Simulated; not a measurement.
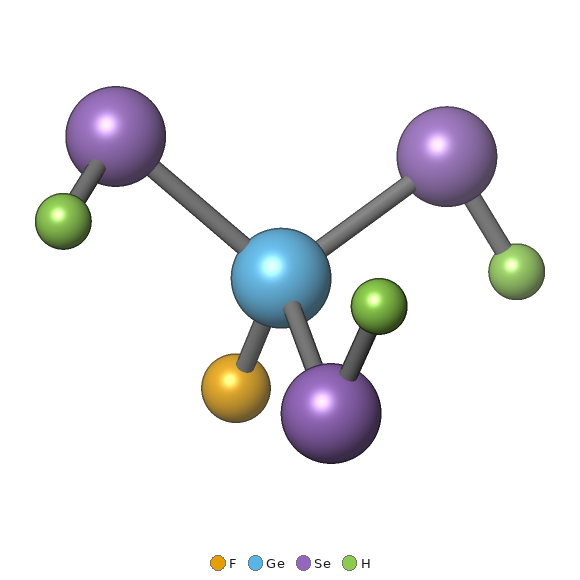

Starting geometry of the run.

Input:

```yaml
crystal:
  periodic: [false, false, false]
  atoms:
    - {symbol: F, position_ang: [1.475337, -1.462067, -0.348938]}
    - {symbol: Ge, position_ang: [0.257281, -0.305576, 0.104552]}
    - {symbol: Se, position_ang: [0.932426, 0.889734, 1.996037]}
    - {symbol: Se, position_ang: [0.121504, 0.959227, -1.861016]}
    - {symbol: Se, position_ang: [-1.664945, -1.475907, 0.733086]}
    - {symbol: H, position_ang: [1.617851, 1.882054, 1.157863]}
    - {symbol: H, position_ang: [-1.020763, 1.713554, -1.326648]}
    - {symbol: H, position_ang: [-1.626692, -2.258220, -0.510637]}
basis:
  gaussian: {orbitals: "6-31G*"}
magnetization: {spin_polarized: true, initial_magnetization: 0}
hamiltonian: {xc: {name: revPBE}, dispersion: d3bjatm}
md: {timestep: 2 fs, n_steps: 20, ensemble: nvt_nose_hoover, temperature: 300, initial_velocities: maxwell_boltzmann, seed: 880}
```

It was started with:

```sh
dft run in.yaml --threads 4 --pin off --events-out ev --progress --plain --max-ram 11315MiB
```

Output (its end):

```
mean field -255283.36634738 eV, -9381.4906759858 hartree, gradient 8.8e-6 eV, S^2 0.000000; 1 other end points of the search recorded, 0 dependent functions left out
the calculation of the forces begins
reference -255283.36639949 eV, -9381.4906779008 hartree; 73, 73 occupied and 88, 88 virtual orbitals, 1731 factors
md step    20: t =    40.00 fs  T =   207.2 K  F+E_penalty+E_count = -255283.96990504 eV  E_kin = 0.160690 eV  conserved = -255283.81664601 eV  (49 SCF iters, 3 dispersion substeps)
Total energy: -255283.96995715 eV, -9381.5128582355 hartree
Atom 0 at     1.434948    -1.522825    -0.394063 Å, force     0.267498    -0.199573    -0.052548 eV/Å
Atom 1 at     0.257535    -0.308897     0.091861 Å, force     0.199934     0.475542    -0.349932 eV/Å
Atom 2 at     0.925049     0.903164     2.043467 Å, force    -0.615764    -0.350808     0.606531 eV/Å
Atom 3 at     0.136430     0.998019    -1.934856 Å, force    -0.029323    -0.105113     0.232892 eV/Å
Atom 4 at    -1.674051    -1.505484     0.772876 Å, force    -0.120222    -0.505640    -0.310097 eV/Å
Atom 5 at     2.119612     1.644367     1.615618 Å, force     0.293726     0.114617    -0.587998 eV/Å
Atom 6 at    -0.874081     1.912448    -1.322553 Å, force     0.035224    -0.043902     0.008600 eV/Å
Atom 7 at    -1.410229    -2.609116    -0.255819 Å, force    -0.031072     0.614876     0.452552 eV/Å
Dipole moment:    -0.143817     0.219015    -0.012244 e Å
```

The calculation finished and met its thresholds.

Time and hardware: the run behind this (8 atoms in its input) took 1.8 min on 4 threads of Arm Neoverse V2. The host was shared with other jobs. The program was a development build.
